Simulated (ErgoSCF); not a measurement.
# B3LYP/Ahlrichs pVDZ run of AlH2Cl (SMILES [H][Al]([H])[Cl])

What is the vertical ionisation energy of AlH2Cl at B3LYP/Ahlrichs pVDZ? 

The calculation is run with ErgoSCF 3.8.

3 further runs of the same task are left out: 1 that didn't finish, 2 set aside as unsound or not needed.

**1. The system as given**

AlH2Cl: 4 atoms, total charge 0, spin state singlet. SMILES: `[H][Al]([H])[Cl]`. The shape comes from GFN2-xTB, which is rough for such elements, and wasn't checked as a minimum.

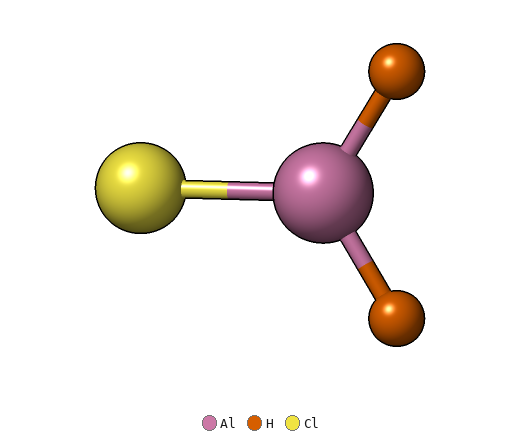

Viewed from a chosen angle; aluminium pink, hydrogen orange, chlorine yellow.

**2. A single-point energy at B3LYP/Ahlrichs pVDZ**

Contents of mol.xyz:

```xyz
4
AlClH2
Al     0.049780     0.082930    -0.002200
H      1.587020     0.109500     0.013310
H     -0.651090     1.451440    -0.019500
Cl    -0.985710    -1.643880     0.008400
```

Contents of input.ego:

```
set_nthreads(1)
molecule "mol.xyz"
tmpdir = "."
basis = "Ahlrichs-pVDZ"
scf.output_mulliken_pop = 1
scf.max_number_of_iterations = 150
XC.type = "Turbo"
run "B3LYP-G"
```

Command:

```console
$ ergo < input.ego
```

Log:

```text
[...]
INDF Weighted mixed functional:
[...]
INSC Energy   1 =       -377.70179779914
[...]
INDE PURIFICATION CONVERGED after 51 iterations
[...]
INDE PURIFICATION CONVERGED after 51 iterations
[...]
INDE PURIFICATION CONVERGED after 29 iterations
[...]
INDE PURIFICATION CONVERGED after 29 iterations
[...]
INDE E(LUMO) - E(HOMO) <=          0.39314559251 =         10.69803661981 eV
[...]
INSC Energy  14 =       -703.67832026483  ( diff     -0.000000000003752 )
[...]
RESC CONVERGED after  14 iterations.
RESC FINAL ENERGY:       -703.67832026483
[...]
INSC SCF: dipole_moment_x [atomic units] =       0.14661609
INSC SCF: dipole_moment_y [atomic units] =       0.24423612
INSC SCF: dipole_moment_z [atomic units] =      -0.00647999
[...]
```

Run time: 5.4 s. Hardware: 1 thread of Arm Neoverse V2, shared host; peak memory 0.26 GiB.

**3. The doublet cation at the same level**

Contents of input.xyz:

```xyz
4
AlClH2
Al     0.049780     0.082930    -0.002200
H      1.587020     0.109500     0.013310
H     -0.651090     1.451440    -0.019500
Cl    -0.985710    -1.643880     0.008400
```

Contents of input.ego:

```
set_nthreads(1)
molecule "input.xyz"
scf.output_mulliken_pop = 1
XC.type = "Turbo"
spin_polarization = 1
basis = "Ahlrichs-pVDZ"
tmpdir = "."
scf.max_number_of_iterations = 150
charge = 1
run "B3LYP-G"
```

Command:

```console
$ ergo input.ego
```

Log:

```text
[...]
INDF Weighted mixed functional:
[...]
INSC Energy   1 =       -369.58174156425
[...]
INDE PURIFICATION CONVERGED after 52 iterations
[...]
INDE PURIFICATION CONVERGED after 41 iterations
[...]
INDE PURIFICATION CONVERGED after 37 iterations
[...]
INDE E(LUMO) - E(HOMO) <=          0.09721340266 =          2.64531146079 eV
[...]
INSC Energy  24 =       -703.28549449984  ( diff     -0.000000000002046 )
[...]
RESC CONVERGED after  24 iterations.
RESC FINAL ENERGY:       -703.28549449984
RESC FINAL <S2> =          0.75969895498
[...]
INSC SCF: dipole_moment_x [atomic units] =      -0.03111027
INSC SCF: dipole_moment_y [atomic units] =      -0.05190355
INSC SCF: dipole_moment_z [atomic units] =      -0.00485566
[...]
```

Wall time 14 s (1 thread of Arm Neoverse V2, shared host); peak memory 0.26 GiB.

**4. Outcome**

At B3LYP/Ahlrichs pVDZ:

| quantity | value |
| --- | --- |
| singlet AlH2Cl: total energy | -703.67832 Eh |
| singlet AlH2Cl: dipole moment | 0.72 D |
| doublet cation: total energy | -703.28549 Eh |
| doublet cation: ⟨S²⟩ | 0.760 |
| vertical ionisation energy (to the doublet cation) | 10.689 eV |

Removing an electron at fixed nuclei costs 10.69 eV (1031 kJ/mol). Mulliken charges (doublet cation) run from -0.05 on H2 to +1.08 on Al1; they depend strongly on the basis.
